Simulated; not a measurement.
# Quasiparticle gap of WS2/WS2/WS2 (multilayer of trigonal-prismatic sheets)

Wanted: the fundamental gap of WS2/WS2/WS2 (multilayer of trigonal-prismatic sheets) with a many-body correction, and what it costs.

Main program and level: unnamed code; PBE, then G0W0 on it, plane waves, PAW.

## Step 1: Starting point

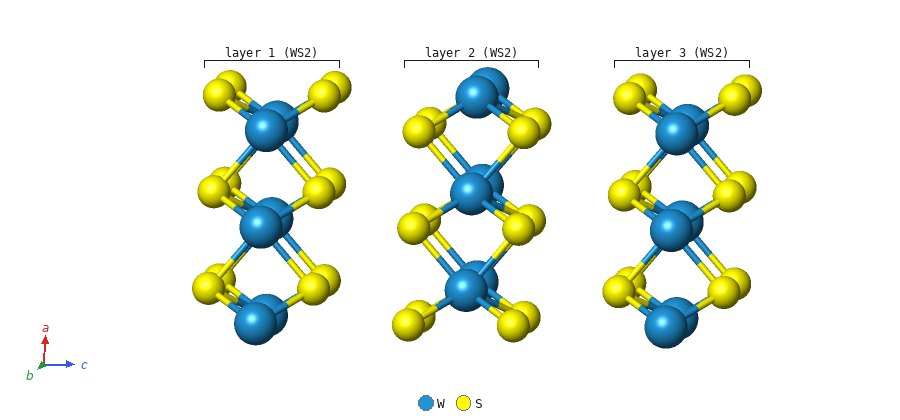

Start, viewed from the side, with the c axis across the page; tungsten blue, sulfur yellow. 3×2×1 cells are drawn.

The cell holds 9 atoms: 3 W and 6 S. Cell: a = 3.185 Å, b = 3.185 Å, c = 58.000 Å, α = 90.0°, β = 90.0°, γ = 120.0°. Regions: layer 1 (WS2), 3 atoms (1 W and 2 S); layer 2 (WS2), 3 atoms (1 W and 2 S); layer 3 (WS2), 3 atoms (1 W and 2 S). Vacuum lies along c.

Coordinates:

```cif
data_structure
_symmetry_space_group_name_H-M 'P 1'
_symmetry_Int_Tables_number 1
_cell_length_a 3.1850
_cell_length_b 3.1850
_cell_length_c 58.0000
_cell_angle_alpha 90.000
_cell_angle_beta 90.000
_cell_angle_gamma 120.000
_cell_volume 509.54
loop_
_atom_site_label
_atom_site_type_symbol
_atom_site_fract_x
_atom_site_fract_y
_atom_site_fract_z
_atom_site_occupancy
W1 W 0.33333 0.66667 0.39414 1
S2 S 0.66667 0.33333 0.42121 1
S3 S 0.66667 0.33333 0.36707 1
W4 W 0.66667 0.33333 0.50000 1
S5 S 0.33333 0.66667 0.52707 1
S6 S 0.33333 0.66667 0.47293 1
W7 W 0.33333 0.66667 0.60586 1
S8 S 0.66667 0.33333 0.63293 1
S9 S 0.66667 0.33333 0.57879 1
```

The start is a generated structure, not a measured one. At the settings of the band run the largest force is still 0.12 eV/Å. Spin-orbit coupling is left out unless a step names it. The default PAW set here is soft_2. Its files were made with PBE. The Coulomb interaction is cut off across the vacuum.

## Step 2: Relaxing the structure

A relaxation at this level of theory: leftover forces would pass straight into the levels.

This step: DFT, PBE-D3(BJ), plane waves, PAW.

Contents of input.yaml:

```yaml
crystal:
  lattice:
    - [3.185, 0.0, 0.0]
    - [-1.5925, 2.7582909111, 0.0]
    - [0.0, 0.0, 58.0]
  atoms:
    - { symbol: W, position: [0.3333333333, 0.6666666667, 0.394137931] }
    - { symbol: S, position: [0.6666666667, 0.3333333333, 0.4212068966] }
    - { symbol: S, position: [0.6666666667, 0.3333333333, 0.3670689656] }
    - { symbol: W, position: [0.6666666667, 0.3333333333, 0.5] }
    - { symbol: S, position: [0.3333333333, 0.6666666667, 0.5270689655] }
    - { symbol: S, position: [0.3333333333, 0.6666666667, 0.4729310345] }
    - { symbol: W, position: [0.3333333333, 0.6666666667, 0.605862069] }
    - { symbol: S, position: [0.6666666667, 0.3333333333, 0.6329310344] }
    - { symbol: S, position: [0.6666666667, 0.3333333333, 0.5787931034] }
  periodic: [true, true, false]
kpoints:
  mp_grid: { grid: [9, 9, 1] }
hamiltonian:
  xc: pbe
  dispersion: d3bj
scf:
  occupations: { method: fermi_dirac, width: 0.02 }
relax:
  f_tol: 0.01
  max_steps: 100
  cell: {}
```

Started as:

```bash
$ dft run input.yaml --threads 3 --pin off --max-ram 92160MiB --backend cuda --events-out ev --progress --plain --runs-dir out --devices 1 --max-vram 13GiB
```

Numbers of over 12 decimals in the logs are rounded to 6 here.

What it wrote:

```text
GPUs: using 1 of 1 available (devices: 1).
Engine: dft, x86_64-unknown-linux-gnu
Pseudopotentials: kind: paw
Pseudopotential: W, paw, valence charge 14, recommended cutoff 420 eV (normal), W.paw
Pseudopotential: S, paw, valence charge 6, recommended cutoff 420 eV (normal), S.paw
Functional definition: PBE
  parameter kappa = 0.804
  parameter beta = 0.066725
  exchange = pbe_x(kappa = kappa, mu = beta*pi^2/3)
  correlation = pbe_c(beta = beta)
device memory: the entry about to start is reckoned to put 4.9 GiB on a device that reports 34.4 GiB free (of which the cap on the GPU budget leaves the run 13.0 GiB)
GPU FFT provider: cuFFT
GPU libraries: cuBLAS 13.8.2, cuFFT 12.4.0, cuSOLVER 12.3.4
Crystal: 9 atoms, lattice volume = 509.539 Å³
Basis set: ecut = 420 eV, 10045 PW (Γ), exchange–correlation on 48×48×800 points (8 copies of the dense FFT grid, shifted against one another)
Bands: 48, of which v1, the nominal top of the filled ones, is band 39 counted from 1 (38 counted from 0)
Symmetry: 12 space group operations
Space group: P-6m2 (ITA 187), of the structure as read, at distance tolerance 8.0e-5 Å
k-points: 12 of 81 (time reversal used)
Non-local potential: W, projectors of the file, l = 0: 3, l = 1: 2, l = 2: 2, l = 3: 1
Non-local potential: S, projectors of the file, l = 0: 2, l = 1: 2, l = 2: 2
PAW form: soft (Blöchl's): semilocal exchange-correlation on the pseudo side does not see the compensation charge
PAW one-centre angular grid: W, 590 points (default); XC on 64 Gauss nodes
PAW one-centre angular grid: S, 110 points (default); XC on 64 Gauss nodes
Initial density: superposition of atomic densities (neutral atoms: chi_scale 0, normalization atom), corrected by the library's trained network
Initial wavefunctions: pseudopotential atomic-orbital guess
GPU buffer pool allocated for 230400 grid points (all kernels)
GPU transforms: local potential and band sums: pruned to the plane-wave sphere, on 24×24×400
Functional: x = pbe(κ = 0.804, μ = 0.219515), c = pbe(β = 0.066725)
SCF iter   1: F=—  HF=-36577.613380 eV  |F-HF|=—  |Δ(HF+E_count)|=         —  Δρ=2.96e-3  dr2=5.84e-2  ethr=1.77e-3  ⟨swp⟩=13.6  Hψ=3915  notcnv=0
preconditioner: auto → Resta (q_TF=auto, 1.995 Å⁻¹)  ε∞=3.1  [insulator: Δε(μ)=1.127 eV  Ē_g=8.323 eV  σ=0.020 eV  W_gap=1.00  n_scr=36 (ndim 8)  ℏωp=12.1 eV  f_vac=0.672  D(μ)=0.00/eV (n_scr^D=0)  ε∞_Penn≈3.1  vacuum switching on, ρ_ref=5.0e-3 e/Å³]
SCF iter   2: F=—  HF=-36577.627518 eV  |F-HF|=—  |Δ(HF+E_count)|=   1.41e-2  Δρ=1.80e-3  dr2=3.78e-2  ethr=7.48e-5  ⟨swp⟩=4.7  Hψ=1644  notcnv=0  defer=31
SCF iter   3: F=—  HF=-36577.626840 eV  |F-HF|=—  |Δ(HF+E_count)|=   6.78e-4  Δρ=1.17e-3  dr2=3.08e-3  ethr=4.85e-5  ⟨swp⟩=3.4  Hψ=1037  notcnv=0  defer=31
SCF iter   4: F=—  HF=-36577.631521 eV  |F-HF|=—  |Δ(HF+E_count)|=   4.68e-3  Δρ=4.32e-4  dr2=2.06e-3  ethr=3.95e-6  ⟨swp⟩=3.8  Hψ=1420  notcnv=0  defer=31
SCF iter   5: F=—  HF=-36577.631579 eV  |F-HF|=—  |Δ(HF+E_count)|=   5.82e-5  Δρ=8.88e-5  dr2=5.78e-5  ethr=2.64e-6  ⟨swp⟩=2.6  Hψ=888  notcnv=0  defer=31
SCF iter   6: F=—  HF=-36577.631673 eV  |F-HF|=—  |Δ(HF+E_count)|=   9.44e-5  Δρ=3.26e-5  dr2=8.83e-6  ethr=7.42e-8  ⟨swp⟩=3.5  Hψ=1371  notcnv=0  defer=31
SCF iter   7: F=—  HF=-36577.631677 eV  |F-HF|=—  |Δ(HF+E_count)|=   3.12e-6  Δρ=1.05e-5  dr2=1.29e-6  ethr=1.13e-8  ⟨swp⟩=2.8  Hψ=1034  notcnv=0  defer=31
SCF iter   8: F=—  HF=-36577.631677 eV  |F-HF|=—  |Δ(HF+E_count)|=   4.59e-7  Δρ=4.96e-6  dr2=3.32e-7  ethr=1.65e-9  ⟨swp⟩=3.2  Hψ=1111  notcnv=0  defer=31
SCF iter   9: F=-36577.631677 eV  HF=-36577.631677 eV  |F-HF|=5.56e-8  |Δ(HF+E_count)|=   5.11e-8  Δρ=2.75e-6  dr2=9.63e-8  ethr=1.28e-10  ⟨swp⟩=7.8  Hψ=2930  notcnv=0
SCF 1 converged in 9 iterations: F = -36577.631677 eV  dr2 = 9.63e-8
  greatest PAW one-centre occupation: 1.000 electrons in one spin orbital (limit 2), on the W atom at site 6 (counted from 0), in its partial waves of l = 0
relax step   1: F+E_penalty+E_count = -36577.63167696 eV  Δ(F+E_penalty+E_count) = +0.000e0 eV  max|allowed force component| = 8.795e-2 eV/Å  Δτ_max = 0.0000 Å  P = -5.476 N/m  Ω = 509.539 Å³  fix = [c, alpha, beta]  reactions: c -0.000 N/m  (9 SCF iters, dr2 threshold 1.00e-7 eV, accepted)
[...]
relax step   2: F+E_penalty+E_count = -36577.61668259 eV  Δ(F+E_penalty+E_count) = +1.499e-2 eV  max|allowed force component| = 2.399e-1 eV/Å  Δτ_max = 0.1469 Å  P = +4.925 N/m  Ω = 489.719 Å³  energy of the carried Pulay correction = +1.106e-3 eV  fix = [c, alpha, beta]  (9 SCF iters, dr2 threshold 9.00e-7 eV, rejected (line search))
[...]
relax step   3: F+E_penalty+E_count = -36577.66045840 eV  Δ(F+E_penalty+E_count) = -2.878e-2 eV  max|allowed force component| = 3.333e-2 eV/Å  Δτ_max = 0.0422 Å  P = -0.327 N/m  Ω = 500.439 Å³  energy of the carried Pulay correction = +5.024e-4 eV  fix = [c, alpha, beta]  reactions: c -0.000 N/m  (15 SCF iters, accepted)
[...]
relax step   4: F+E_penalty+E_count = -36577.66094359 eV  Δ(F+E_penalty+E_count) = -4.852e-4 eV  max|allowed force component| = 1.796e-2 eV/Å  Δτ_max = 0.0344 Å  P = -0.063 N/m  Ω = 500.268 Å³  energy of the carried Pulay correction = +5.119e-4 eV  fix = [c, alpha, beta]  reactions: c -0.000 N/m  (9 SCF iters, dr2 threshold 6.94e-8 eV, accepted)
[...]
relax step   5: F+E_penalty+E_count = -36577.66099385 eV  Δ(F+E_penalty+E_count) = -5.026e-5 eV  max|allowed force component| = 8.874e-3 eV/Å  Δτ_max = 0.0085 Å  P = +0.048 N/m  Ω = 500.264 Å³  energy of the carried Pulay correction = +5.121e-4 eV  fix = [c, alpha, beta]  reactions: c +0.000 N/m  (8 SCF iters, dr2 threshold 2.02e-8 eV, accepted)
[...]
relax step   6: F+E_penalty+E_count = -36577.66049726 eV  Δ(F+E_penalty+E_count) = +4.966e-4 eV  max|allowed force component| = 8.947e-3 eV/Å  Δτ_max = 0.0000 Å  P = +0.046 N/m  Ω = 500.264 Å³  fix = [c, alpha, beta]  reactions: c +0.000 N/m  stress off target by 4.63e-2 N/m on what of the cell is left free  SCF on the basis re-selected at this cell (its energy is not comparable with the rows above)  (7 SCF iters)
basis re-selected at this cell: Δ(F+E_penalty+E_count) = +4.966e-4 eV, ΔP = -0.001 N/m vs the last step (what re-selecting the basis moved, of the pressure what is left beyond the Pulay correction that the steps carried, after the strain that the cell walked since its last selection, with what the two solves' SCF thresholds leave and, on support functions, any second-order correction that the steps lacked; it is no m [...]
SCF converged after 7 iterations
Free energy (F): -36577.660497 eV
Harris-Foulkes:  -36577.660497 eV  (|F-HF|=1.75e-10)
Internal energy: -36577.660497 eV  (E = F + TS)
E sigma→0 (E₀):  -36577.660497 eV
Fermi energy:    -4.540920 eV
--- Per-component energies (eV) ---
  E_band       = -1867.866042
  E_kinetic    = 2000.930989
  E_local      = -554669.351235  (includes V_loc(G=0)·N_el)
  E_nonlocal   = 172.112315
  E_hartree    = 276140.053953
  E_xc         = -1387.358135
  E_vxc        = -1246.306957  (∫ρ·V_xc dr)
  E_paw        = -29289.464780  (= ΣΔE_a)
  E_vpaw       = -405.358991  (= ΣTr[D̂ρ^β])
  E_aug_tail   = -0.000186  (compensation charges beyond the density's cutoff)
  E_ewald      = 270458.934456
  E_disp       = -3.517873  (pairwise vdW)
  E_smearing   = -0.000000  (= −TS)
  E_closure    = -0.000000  (closes the sum)
  Σ components = -36577.660497   (vs F -36577.660497, Δ=0.00e0)
--- Forces (eV/Å), atoms counted from 1 ---
  atom   1  W      0.00000000     0.00000000    -0.00100562
  atom   2  S      0.00000000    -0.00000000     0.00654268
  atom   3  S     -0.00000000    -0.00000000    -0.00479827
  atom   4  W      0.00000000    -0.00000000    -0.00000000
  atom   5  S     -0.00000000     0.00000000     0.00894720
  atom   6  S     -0.00000000     0.00000000    -0.00894720
  atom   7  W     -0.00000000     0.00000000     0.00100562
  atom   8  S     -0.00000000    -0.00000000     0.00479827
  atom   9  S     -0.00000000    -0.00000000    -0.00654268
  max |Σ_I F_I| component: 2.78e-17 eV/Å
--- 2D stress c σ (N/m, compression-positive) ---
        0.046340      -0.000000      -0.000000
       -0.000000       0.046340      -0.000000
       -0.000000      -0.000000       0.000000
  P = ½ c Tr σ = 0.0463 N/m
--- Band table (eV; the first three rows and the last of 12) ---
  k-point 0: bands = [... 35 lower, -7.0384, -6.1023, -5.5018, -5.1342, -2.7774, -2.7774, -2.7693, -2.7693, ... 5 higher]
  k-point 1: bands = [... 35 lower, -6.7115, -6.1269, -5.7085, -5.5019, -3.0879, -3.0232, -2.9261, -2.9015, ... 5 higher]
  k-point 2: bands = [... 35 lower, -6.9597, -6.4745, -6.3952, -6.3847, -3.6291, -3.3656, -3.1823, -3.0791, ... 5 higher]
  k-point 11: bands = [... 35 lower, -8.0293, -5.7930, -5.7036, -5.6223, -3.7699, -3.7565, -3.7564, -2.9129, ... 5 higher]
--- Relaxed structure (5 steps of the walk, 4 accepted, 1 SCFs on fresh bases) ---
  F+E_penalty+E_count = -36577.66049726 eV   max|allowed force component| = 8.947e-3 eV/Å   (the final SCF, on the basis selected at the relaxed cell)
  cell:  # Å, volume = 500.2639 Å³
    - [3.155878, -1.616569016067665e-18, 0]
    - [-1.577939, 2.733071, 0]
    - [0, 0, 58.0]
  atoms:
    - { symbol: W, position: [0.333333, 0.666667, 0.395192] }
    - { symbol: S, position: [0.666667, 0.333333, 0.422340] }
    - { symbol: S, position: [0.666667, 0.333333, 0.368010] }
    - { symbol: W, position: [0.666667, 0.333333, 0.5] }
    - { symbol: S, position: [0.333333, 0.666667, 0.527135] }
    - { symbol: S, position: [0.333333, 0.666667, 0.472865] }
    - { symbol: W, position: [0.333333, 0.666667, 0.604808] }
    - { symbol: S, position: [0.666667, 0.333333, 0.631990] }
    - { symbol: S, position: [0.666667, 0.333333, 0.577660] }
```

Wall time 19 s (1 × NVIDIA H100 80GB HBM3 (shared by 6 runs) with 3 threads of AMD EPYC 7R13 (Zen 3), shared host); peak memory 1.1 GiB; 37 s of CPU time.

The steps of the relaxation:

```tsv
step	energy less that of the first step (eV)	largest force component (eV/Å)	volume (Å³)
1	0.0000	0.0879	509.54
2	0.0150	0.2399	489.72
3	-0.0288	0.0333	500.44
4	-0.0293	0.0180	500.27
5	-0.0293	0.0089	500.26
6*	-0.0288	0.0089	500.26
```

Relaxation steps marked * repeat the geometry before them on a plane-wave basis chosen anew for their cell, so energy and pressure can jump there. Relaxation step 2 was tried and not accepted.

The run keeps the 12 symmetry operations that it works with, so distortions that break them were not tested.

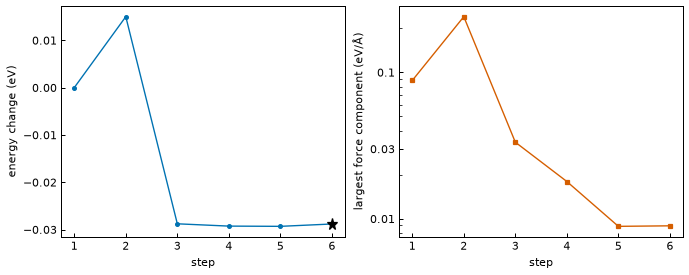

Energy and largest force along the relaxation. Stars mark steps on a basis chosen anew.

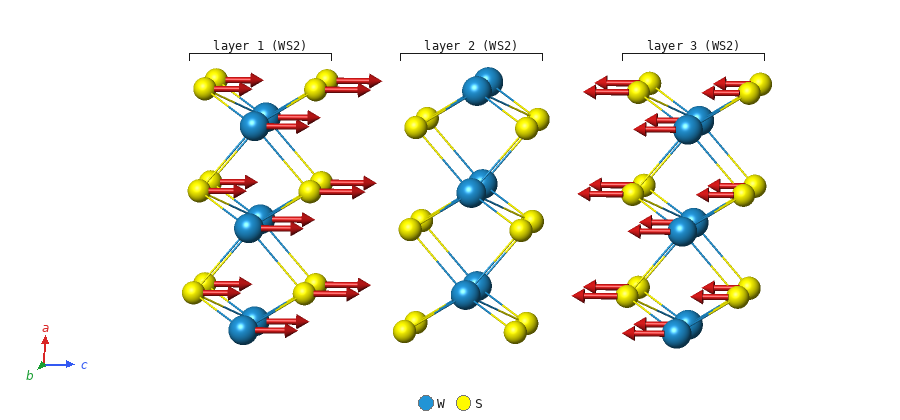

Displacements in the relaxation, exaggerated, measured against the changing cell; the longest in the cell stands for 0.07 Å. 3×2×1 cells are drawn.

```tsv
cell as run	before	after	change
a (Å)	3.185	3.156	-0.9 %
b (Å)	3.185	3.156	-0.9 %
```

The atoms that moved most (Å, along periodic axes as changes of fractional coordinates times the final cell, across vacuum about the mean position):

```tsv
atom	dx	dy	dz	length
S9	0.000	0.000	-0.066	0.066
S2	0.000	0.000	0.066	0.066
W7	0.000	0.000	-0.061	0.061
W1	0.000	0.000	0.061	0.061
S8	0.000	0.000	-0.055	0.055
S3	0.000	0.000	0.055	0.055
```

## Step 3: The PBE band structure

The cheap functional maps the bands first; the places of the edges decide which points the dearer methods must see.

This step: DFT, PBE, plane waves, PAW.

The cell differs from the one that the last finished run ended in (c 58.000 → 53.800 Å).

Contents of input.yaml:

```yaml
crystal:
  lattice:
    - [3.1558784816, 0.0, 0.0]
    - [-1.5779392408, 2.7330709363, 0.0]
    - [0.0, 0.0, 53.8]
  atoms:
    - { symbol: W, position: [0.3333333333, 0.6666666667, 0.3870100169] }
    - { symbol: S, position: [0.6666666667, 0.3333333333, 0.4162776184] }
    - { symbol: S, position: [0.6666666667, 0.3333333333, 0.3577055322] }
    - { symbol: W, position: [0.6666666667, 0.3333333333, 0.5] }
    - { symbol: S, position: [0.3333333333, 0.6666666667, 0.5292536339] }
    - { symbol: S, position: [0.3333333333, 0.6666666667, 0.4707463661] }
    - { symbol: W, position: [0.3333333333, 0.6666666667, 0.6129899831] }
    - { symbol: S, position: [0.6666666667, 0.3333333333, 0.6422944678] }
    - { symbol: S, position: [0.6666666667, 0.3333333333, 0.5837223816] }
  periodic: [true, true, false]
kpoints:
  mp_grid: { grid: [9, 9, 1] }
  band_path:
    path:
      - [0, 0, 0]
      - [0.5, 0, 0]
      - [0.3333333333333, 0.3333333333333, 0]
      - [0, 0, 0]
    npoints: 10
hamiltonian:
  xc: pbe
scf:
  occupations: { method: fermi_dirac, width: 0.02 }
  n_extra_bands: 7
output:
  eigenvalues: true
  forces: true
  stress: true
  write_density: true
  write_potential: true
  elf: true
  volumetric_format: npy
```

What it wrote:

```text
[...]
GPUs: using 1 of 1 available (devices: 1).
[...]
GPU FFT provider: cuFFT
GPU libraries: cuBLAS 13.8.2, cuFFT 12.4.0, cuSOLVER 12.3.4
Crystal: 9 atoms, lattice volume = 464.038 Å³
Basis set: ecut = 420 eV, 8963 PW (Γ), exchange–correlation on 48×48×720 points (8 copies of the dense FFT grid, shifted against one another)
Bands: 46, of which v1, the nominal top of the filled ones, is band 39 counted from 1 (38 counted from 0)
Symmetry: 12 space group operations
[...]
k-points: 12 of 81 (time reversal used)
[...]
GPU buffer pool allocated for 207360 grid points (all kernels)
[...]
SCF iter   1: F=—  HF=-36574.124337 eV  |F-HF|=—  |Δ(HF+E_count)|=         —  Δρ=3.18e-3  dr2=6.32e-2  ethr=1.77e-3  ⟨swp⟩=11.8  Hψ=3576  notcnv=0
[...]
SCF iter  10: F=-36574.142632 eV  HF=-36574.142632 eV  |F-HF|=1.50e-9  |Δ(HF+E_count)|=   1.86e-8  Δρ=4.99e-7  dr2=9.98e-10  ethr=1.28e-10  ⟨swp⟩=13.7  Hψ=5613  notcnv=0
SCF 1 converged in 10 iterations: F = -36574.142632 eV  dr2 = 9.98e-10
[...]
NSCF: frozen V_eff on 31 k-points
SCF converged after 10 iterations
Free energy (F): -36574.142632 eV
[...]
Internal energy: -36574.142632 eV  (E = F + TS)
E sigma→0 (E₀):  -36574.142632 eV
Fermi energy:    -4.540969 eV
[...]
--- Forces (eV/Å), atoms counted from 1 ---
  atom   1  W      0.00000000     0.00000000    -0.08953241
  atom   2  S      0.00000000    -0.00000000    -0.01769765
  atom   3  S      0.00000000    -0.00000000    -0.11991536
  atom   4  W      0.00000000    -0.00000000    -0.00000000
  atom   5  S      0.00000000     0.00000000     0.00059999
  atom   6  S      0.00000000     0.00000000    -0.00059999
  atom   7  W      0.00000000     0.00000000     0.08953241
  atom   8  S     -0.00000000    -0.00000000     0.11991536
  atom   9  S      0.00000000    -0.00000000     0.01769765
  max |Σ_I F_I| component: 2.66e-17 eV/Å
--- 2D stress c σ (N/m, compression-positive) ---
        6.851221       0.000000       0.000000
       -0.000000       6.851221       0.000000
        0.000000       0.000000       0.000000
  P = ½ c Tr σ = 6.8512 N/m
--- Band table (eV; the first three rows and the last of 12) ---
  k-point 0: bands = [... 35 lower, -7.0385, -6.1024, -5.5019, -5.1342, -2.7775, -2.7775, -2.7694, -2.7694, ... 3 higher]
  k-point 1: bands = [... 35 lower, -6.7116, -6.1270, -5.7085, -5.5020, -3.0880, -3.0233, -2.9262, -2.9016, ... 3 higher]
  k-point 2: bands = [... 35 lower, -6.9598, -6.4745, -6.3953, -6.3848, -3.6291, -3.3657, -3.1824, -3.0792, ... 3 higher]
  k-point 11: bands = [... 35 lower, -8.0294, -5.7930, -5.7036, -5.6224, -3.7699, -3.7565, -3.7564, -2.9130, ... 3 higher]
```

It took 12 s on 1 × NVIDIA H100 80GB HBM3 (shared by 6 runs) with 3 threads; peak memory 1.1 GiB.

This step gave:

- filled bands: 39
- gap: 1.134 eV
- valence top at: Γ
- conduction bottom at: k = (0.167, 0.167, 0.000)
- least direct gap: 1.852 eV
- cell height: 53.80 Å
- thickness between outer atoms: 15.31 Å
- ionisation potential (top face): 5.134 eV
- electron affinity (top face): 4.000 eV

The gap is indirect, with the least direct gap 0.72 eV higher.

The electronic bands at the labelled points (eV, zero at the top of the highest nominally filled band):

```tsv
point	band 36	band 37	band 38	band 39	band 40	band 41	band 42	band 43
Γ	-1.90	-0.97	-0.37	0.00	2.36	2.36	2.36	2.36
M	-1.70	-1.61	-1.52	-1.46	2.39	2.41	2.42	2.70
K	-2.90	-0.66	-0.57	-0.49	1.36	1.38	1.38	2.22
Γ	-1.90	-0.97	-0.37	0.00	2.36	2.36	2.36	2.36
```

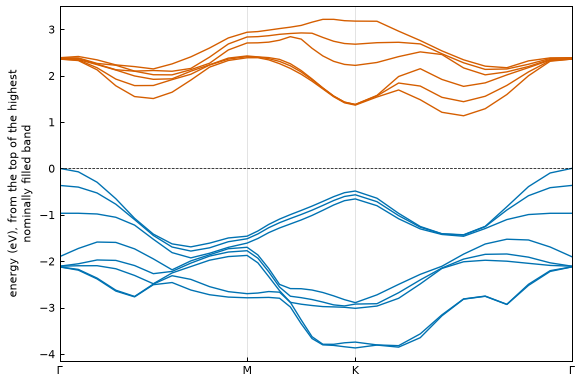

Electronic bands along the path; lines of filled and empty bands in two colours.

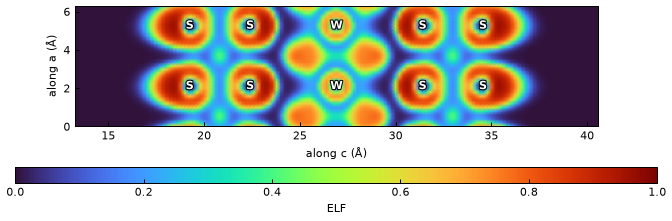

ELF in the ca plane at fractional y = 0.333, with atoms of S and W within 0.2 Å of it. It is the smooth field of the valence electrons, not physical close to the nuclei. The far vacuum is left out of the map.

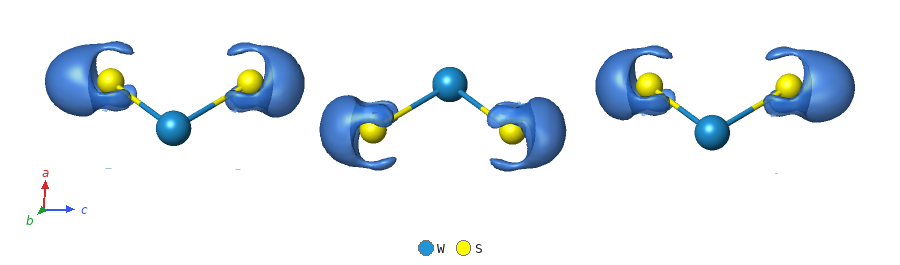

Surface of ELF = 0.85.

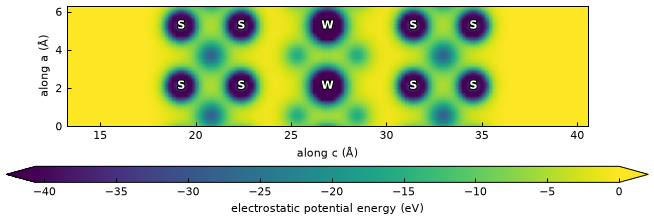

Electrostatic potential energy in the ca plane at fractional y = 0.333, with atoms of S and W within 0.2 Å of it. With pseudopotentials it is smooth inside the atoms' cores, unlike the true potential. The far vacuum is left out of the map.

[end of part 1 of 2]

[Paths, hosts, dates, memory and timing lines, banners, echoed tables and standing remarks are left out of the program output.]

[Logs are printed without paths, hosts, clocks, repeated set-up lines and the standing remarks that a program may print on its own settings, such as how far it seeks lower states.]

[Runs of the session that timed out or met a known fault of the program may be left out.]

[Cells called generated may have been cut or substituted from an entry of the Crystallography Open Database or the Materials Project.]

[Hosts, paths, dates, database ids (printed as entryN), source tags and the programs' standing remarks are cut or masked in the printed files.]
